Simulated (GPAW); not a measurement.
# O K ELNES/XANES of Zn2P2O7 (C2/m) from DFT, part 2 of 5

How do site, polarisation and core hole shape the O K edge of Zn2P2O7 (C2/m)?

GPAW 26.7.0; X-ray absorption from dipole matrix elements to empty bands, plane-wave PAW LDA.

So far. Step 2 (The field without a hole): The mesh shows a gap of 3.50 eV, so the hole is first treated in a charged cell, without the excited electron. Step 3 (Spectrum without a core hole, O atom 5): Main maxima below 24 eV (height): 2.3 eV (0.83), 6.0 eV (1.99) and 8.9 eV (2.22). A K edge sees empty p states on the absorber.

## 4. Spectrum without a core hole, O atom 6

This cheap baseline ignores the attraction of the hole: it shows the absorber's empty states as they are in the ground state. The data set with a hole of occupation 0 only carries the core orbital.

The absorber has 2 P at 1.59 Å (linear, site symmetry 2/m).

File xas.py:

```python
import numpy as np
from ase import Atoms
from ase.parallel import parprint, paropen
from gpaw import GPAW, PW, FermiDirac, Mixer, MixerDif, setup_paths
from gpaw.test import gen
setup_paths.insert(0, '.')
gen('O', name='nch1s', xcname='LDA', corehole=(1, 0, 0), write_xml=True)
from gpaw.mpi import world
world.barrier()

atoms = Atoms('Zn2P2O7',
    cell=[[3.326265, -4.194315, 0],
     [3.326265, 4.194315, 0],
     [-1.160289, 0, 4.408351]],
    scaled_positions=[[0.690655, 0.309345, 0.5],
     [0.309345, 0.690655, 0.5],
     [0.214549, 0.214549, 0.907076],
     [0.785451, 0.785451, 0.092924],
     [0.619886, 0.619886, 0.78722],
     [0, 0, 0],
     [0.380114, 0.380114, 0.21278],
     [0.930197, 0.626059, 0.277078],
     [0.373941, 0.069803, 0.722922],
     [0.069803, 0.373941, 0.722922],
     [0.626059, 0.930197, 0.277078]],
    pbc=True)
atoms.calc = calc = GPAW(legacy_gpaw=True, mode=PW(500), xc='LDA', setups={5: 'nch1s'},
    kpts={'size': (5, 5, 6), 'gamma': True}, occupations=FermiDirac(0.02),
    charge=0, mixer=Mixer(0.1, 5, 50), maxiter=150,
    convergence={'density': 0.0001}, txt='scf.txt')
energy = atoms.get_potential_energy() + calc.get_reference_energy()
ef = calc.get_fermi_level()
out = dict(energy=energy, fermi=ef, forces=atoms.get_forces().tolist())
parprint(f'all-electron energy {energy:.4f} eV, Fermi level {ef:.4f} eV')
ev = np.array([[calc.get_eigenvalues(k, s) for k in range(len(calc.get_ibz_k_points()))] for s in range(calc.get_number_of_spins())])
out['homo'], out['lumo'], out['counts'] = ev[ev < ef].max(), ev[ev > ef].min(), sorted(set((ev < ef).sum((0, 2)).tolist()))
out['filled'] = (ev[:, 0] < ef).sum(1).tolist()

from ase.units import Ha
from gpaw.xas import dipole_matrix_elements
nb = int(calc.get_number_of_electrons() / 2) + 76
top, nb = nb, nb + 8 + nb // 12
nscf = calc.fixed_density(kpts={'size': (4, 4, 4), 'gamma': True}, nbands=nb,
    convergence={'bands': top, 'eigenstates': 1e-5}, maxiter=60, txt='nscf.txt')
cell = atoms.cell.array
ops = [cell.T @ U.T @ np.linalg.inv(cell.T) for U in nscf.wfs.kd.symmetry.op_scc]
filled = [38]  # bands filled in the ground state, by spin
E = np.arange(-25, 34, 0.1)
fwhm = np.interp(E, [4, 25], [0.9, 3.5])
Y, X, zero, highest = 0, 0, 1e9, 1e9
for spin in range(nscf.get_number_of_spins()):
    wfs = nscf.wfs
    A = dipole_matrix_elements(wfs.setups[5])
    eps = np.zeros((wfs.kd.nibzkpts, nb))
    d = np.zeros((3, A.shape[1], wfs.kd.nibzkpts, nb), complex)
    for kpt in wfs.kpt_u:
        if kpt.s == spin and 5 in kpt.P_ani:
            eps[kpt.k] = kpt.eps_n * Ha
            d[:, :, kpt.k] = (kpt.weight * wfs.nspins / 2) ** 0.5 * np.inner(A, kpt.P_ani[5])
    world.sum(eps)
    world.sum(d)
    T = np.einsum('amkn,bmkn->abkn', d, d.conj()).real
    T = sum(np.einsum('ai,ijkn,bj->abkn', R, T, R) for R in ops) / len(ops)
    empty = np.ones_like(eps, bool) & (np.arange(nb) >= filled[spin])
    zero, highest = min(zero, eps[empty].min()), min(highest, eps[:, top - 1].min())
    lines = [(eps, T, empty)] if spin == 0 else lines + [(eps, T, empty)]
for eps, T, empty in lines:
    f = np.einsum('aakn->akn', T).reshape(3, -1)
    x = eps.ravel() - zero
    w = np.interp(x, E, fwhm) / 2.35482
    g = np.exp(-0.5 * ((E[:, None] - x) / w) ** 2) / (w * (2 * np.pi) ** 0.5)
    Y = Y + (f * empty.ravel()) @ g.T
    X = X + (f * ~empty.ravel()) @ g.T
out.update(E=E.round(2).tolist(), xas=Y.tolist(), xes=X.tolist(), zero=zero, valid=highest - zero, nk=len(eps), nb=nb)
for i in range(0, len(E), 10):
    parprint(f'{E[i]:7.2f}', *(f'{v:10.3e}' for v in Y[:, i]))
import json
with paropen('out.json', 'w') as f:
    json.dump(out, f)
```

Command:

```console
OMP_NUM_THREADS=1 mpirun -n 4 gpaw python xas.py
```

Numbers of over 12 decimals in the logs are rounded to 6 here.

Log:

```text
Input parameters:
  convergence: {density: 0.0001}
  kpts: {gamma: True,
         size: (5, 5, 6)}
  maxiter: 150
  mixer: {backend: pulay,
          beta: 0.1,
          method: separate,
          nmaxold: 5,
          weight: 50}
  mode: {ecut: 500.0,
         name: pw}
  occupations: {fixmagmom: False,
                name: fermi-dirac,
                width: 0.02}
  setups: {5: nch1s}

Initialize ...

[...]
*p    :     0.662075
*d    :     0.000000
--------------------------------

Diagonalizing with gridspacing h=0.050

state   all-electron     PAW
-------------------------------
2s:      -0.872866    -0.873954
2p:      -0.337925    -0.341740
*d:                    0.050276
*f:                    0.077289
-------------------------------
all-electron energy -130392.7864 eV, Fermi level 4.0824 eV
[...]
32.00  1.037e-04  4.652e-05  5.053e-05
  33.00  8.681e-05  4.604e-05  5.084e-05
[key lines of the parts left out:]
Converged after 16 iterations.
Dipole moment: (0.000000, -0.000000, -0.000000) |e|*Ang
Free energy:    -76.414938
Fermi level: 4.08239
```

Elapsed: 1.7 min, on 4 MPI ranks of Arm Neoverse V1, shared host; peak memory 0.38 GiB.

The O K spectrum, O atom 6, no core hole (energy from the lowest empty level; intensity scaled to a mean of 1 over the first 20 eV; polarised curves are means over the symmetry-equivalent atoms):

```csv
E (eV),isotropic,ε ∥ x,ε ∥ y,ε ∥ z
-2.0,0.00,0.00,0.00,0.00
-0.5,0.00,0.00,0.00,0.00
1.0,0.07,0.12,0.03,0.06
2.5,0.23,0.12,0.45,0.11
4.0,0.40,0.31,0.43,0.47
5.5,1.07,0.53,1.10,1.56
7.0,2.67,3.23,2.58,2.20
8.5,2.66,4.77,1.36,1.84
10.0,1.03,1.41,0.78,0.89
11.5,0.76,0.80,0.82,0.67
13.0,0.88,0.88,1.16,0.61
14.5,1.27,1.06,1.55,1.20
16.0,1.04,0.68,1.14,1.30
17.5,0.69,0.51,0.59,0.97
19.0,0.49,0.55,0.33,0.59
20.5,0.47,0.78,0.28,0.34
22.0,0.49,0.83,0.30,0.35
23.5,0.53,0.78,0.36,0.46
25.0,0.65,0.85,0.52,0.59
26.5,0.87,1.16,0.74,0.71
28.0,1.03,1.57,0.80,0.72
29.5,0.99,1.68,0.66,0.63
31.0,0.83,1.38,0.54,0.56
```

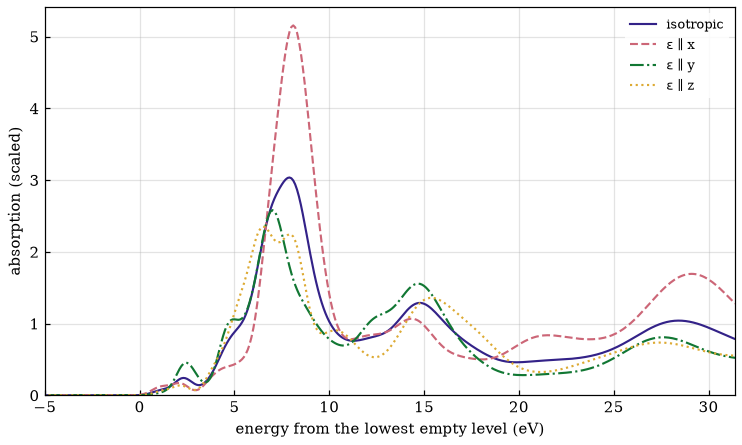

The O K edge, O atom 6, no core hole: main maxima at 2.3, 7.9 and 14.8 eV.

Main maxima below 24 eV (height): 2.3 eV (0.24), 7.9 eV (3.04) and 14.8 eV (1.29). 

The same matrix elements for filled bands give the O K emission of O atom 6 (ground-state approximation; energy from the lowest empty level, largest value 1):

```csv
E (eV),emission
-24.0,0.01
-22.5,0.00
-21.0,0.00
-19.5,0.00
-18.0,0.00
-16.5,0.00
-15.0,0.10
-13.5,0.18
-12.0,0.01
-10.5,0.20
-9.0,0.28
-7.5,0.99
-6.0,0.59
-4.5,0.63
-3.0,0.01
-1.5,0.00
0.0,0.00
1.5,0.00
3.0,0.00
```

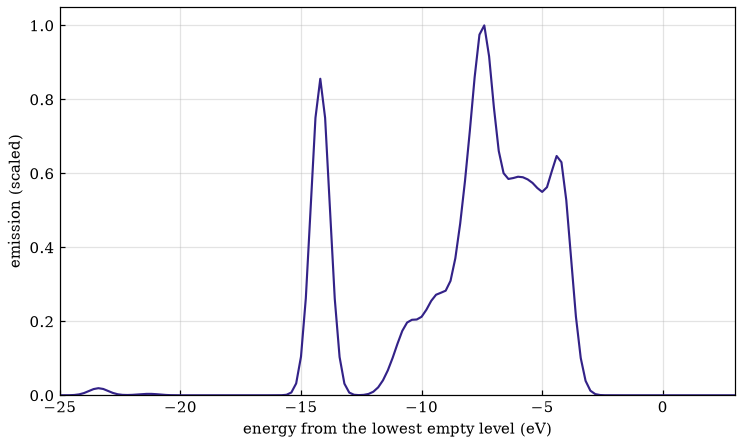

X-ray emission from the filled bands.

Emission maxima: -14.2 eV (0.86), -7.4 eV (1.00) and -4.4 eV (0.65).

## 5. Supercell without a hole, the energy reference

The photon energy needs a difference of total energies, so the cell and mesh of the coming hole run are first run without a hole.

File scf.py:

```python
import numpy as np
from ase import Atoms
from ase.parallel import parprint, paropen
from gpaw import GPAW, PW, FermiDirac, Mixer, MixerDif, setup_paths
from gpaw.test import gen
setup_paths.insert(0, '.')
gen('O', name='nch1s', xcname='LDA', corehole=(1, 0, 0), write_xml=True)
from gpaw.mpi import world
world.barrier()

atoms = Atoms('Zn4P4O14',
    cell=[[2.165976, -4.194315, 4.408351],
     [2.165976, 4.194315, 4.408351],
     [-6.65253, 0, 0]],
    scaled_positions=[[0.440655, 0.059345, 0.75],
     [0.940655, 0.559345, 0.25],
     [0.059345, 0.440655, 0.75],
     [0.559345, 0.940655, 0.25],
     [0.453538, 0.453538, 0.238989],
     [0.953538, 0.953538, 0.738989],
     [0.046462, 0.046462, 0.261011],
     [0.546462, 0.546462, 0.761011],
     [0.39361, 0.39361, 0.773724],
     [0.89361, 0.89361, 0.273724],
     [0, 0, 0],
     [0.5, 0.5, 0.5],
     [0.10639, 0.10639, 0.726276],
     [0.60639, 0.60639, 0.226276],
     [0.290608, 0.98647, 0.360411],
     [0.790608, 0.48647, 0.860411],
     [0.51353, 0.209392, 0.139589],
     [0.01353, 0.709392, 0.639589],
     [0.209392, 0.51353, 0.139589],
     [0.709392, 0.01353, 0.639589],
     [0.98647, 0.290608, 0.360411],
     [0.48647, 0.790608, 0.860411]],
    pbc=True)
atoms.calc = calc = GPAW(legacy_gpaw=True, mode=PW(500), xc='LDA', setups={8: 'nch1s'},
    kpts={'size': (3, 3, 3), 'gamma': True}, occupations=FermiDirac(0.02),
    charge=0, mixer=Mixer(0.1, 5, 50), maxiter=150,
    convergence={'density': 0.0001}, txt='scf.txt')
energy = atoms.get_potential_energy() + calc.get_reference_energy()
ef = calc.get_fermi_level()
out = dict(energy=energy, fermi=ef, forces=atoms.get_forces().tolist())
parprint(f'all-electron energy {energy:.4f} eV, Fermi level {ef:.4f} eV')
ev = np.array([[calc.get_eigenvalues(k, s) for k in range(len(calc.get_ibz_k_points()))] for s in range(calc.get_number_of_spins())])
out['homo'], out['lumo'], out['counts'] = ev[ev < ef].max(), ev[ev > ef].min(), sorted(set((ev < ef).sum((0, 2)).tolist()))
out['filled'] = (ev[:, 0] < ef).sum(1).tolist()
import json
with paropen('out.json', 'w') as f:
    json.dump(out, f)
```

Command:

```console
OMP_NUM_THREADS=1 mpirun -n 4 gpaw python scf.py
```

Log:

```text
Input parameters:
  convergence: {density: 0.0001}
  kpts: {gamma: True,
         size: (3, 3, 3)}
  maxiter: 150
  mixer: {backend: pulay,
          beta: 0.1,
          method: separate,
          nmaxold: 5,
          weight: 50}
  mode: {ecut: 500.0,
         name: pw}
  occupations: {fixmagmom: False,
                name: fermi-dirac,
                width: 0.02}
  setups: {8: nch1s}

Initialize ...

[...]
2s(2) :    -0.872866     1.079797
*s    :     0.127134
2p(4) :    -0.337925     0.876472
*p    :     0.662075
*d    :     0.000000
--------------------------------

Diagonalizing with gridspacing h=0.050

state   all-electron     PAW
-------------------------------
2s:      -0.872866    -0.873954
2p:      -0.337925    -0.341740
*d:                    0.050276
*f:                    0.077289
-------------------------------
all-electron energy -260785.5981 eV, Fermi level 4.0438 eV
[key lines of the parts left out:]
Converged after 17 iterations.
Dipole moment: (0.000000, 0.000000, -0.000000) |e|*Ang
Free energy:   -152.855138
Fermi level: 4.04385
```

It took 70 s on 4 MPI ranks; peak memory 0.3 GiB; 4.7 min of CPU time.

Reference energy: -260785.598 eV with the cores included.

(Continued in part 3 of 5.)

[Banner, clock and machine lines of the logs are left out without a mark of their own.]

[Logs are printed without paths, hosts, clocks, repeated set-up lines and the standing remarks that a program may print on its own settings, such as how far it seeks lower states.]

[Hosts, paths, dates, database ids (printed as entryN), source tags and the programs' standing remarks are cut or masked in the printed files.]

[Lists of maxima count a maximum above −3 eV only where it reaches 4 % of the highest in the window and stands out from its surroundings by 2 % of it (1.5 % where it reaches 55 %); shoulders and weaker maxima are passed over, and of the rest the first, up to two pre-edge ones and the few strongest are named.]
